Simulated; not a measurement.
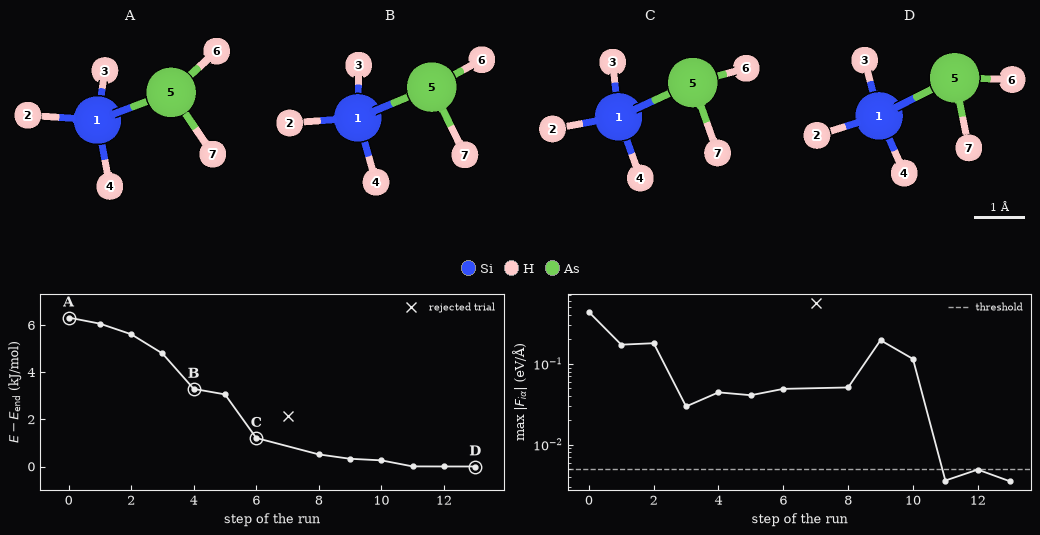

Frames of a relaxation of SiAsH5, marked on the history of the run. A ball-and-stick model, seen at a tilt.

It is one of the separated products of a reaction.

Level of theory: RKS PBE0-D4/def2-TZVP.

The input:
```yaml
crystal:
  periodic: [false, false, false]
  atoms:
    - {symbol: Si, position_ang: [-0.397001, 0.891331, 1.648185]}
    - {symbol: H, position_ang: [0.934638, 0.560261, 2.216614]}
    - {symbol: H, position_ang: [-1.105299, 1.710695, 2.675928]}
    - {symbol: H, position_ang: [-1.189647, -0.348956, 1.450522]}
    - {symbol: As, position_ang: [-0.153616, 2.181025, -0.317118]}
    - {symbol: H, position_ang: [-1.285189, 3.143396, 0.030387]}
    - {symbol: H, position_ang: [-1.088977, 1.286928, -1.113944]}
basis:
  gaussian: {orbitals: def2-TZVP}
hamiltonian: {xc: pbe0, dispersion: d4}
relax: {f_tol: 0.005, max_steps: 200}
```

Run as
```bash
dft run in.yaml --threads 8 --pin off --events-out ev --progress --plain --max-ram 19148MiB
```

Describe the path.

After 12 accepted moves (13 points after the start) the energy has fallen by 6.32 kJ/mol. Largest force component: 0.44 eV/Å at the start, 0.0035 eV/Å at the end. The line search rejected the trial step at point 7 of the run. H7 moves most after the best rigid fit: 0.72 Å. Largest moves by element: H 0.72 Å, As 0.35 Å, Si 0.11 Å. Bond angles that change, for instance: Si1–As5–H6 94.5° → 92.1°, H2–Si1–H3 106.5° → 108.8°, H2–Si1–As5 110.3° → 108.2°. Groups turn about Si1–As5 by about 55°. From step 0 to 4: H atoms move most (0.25 Å), energy −3.03 kJ/mol. From step 4 to 6: H atoms move most (0.22 Å), energy −2.08 kJ/mol. From step 6 to 13: H atoms move most (0.26 Å), energy −1.21 kJ/mol.

Timing: a run of the PBE0-D4/def2-TZVP relaxation behind this (7 atoms in its input) took 9 s on 8 threads of Arm Neoverse V1. The host was shared, and the program was a development build.
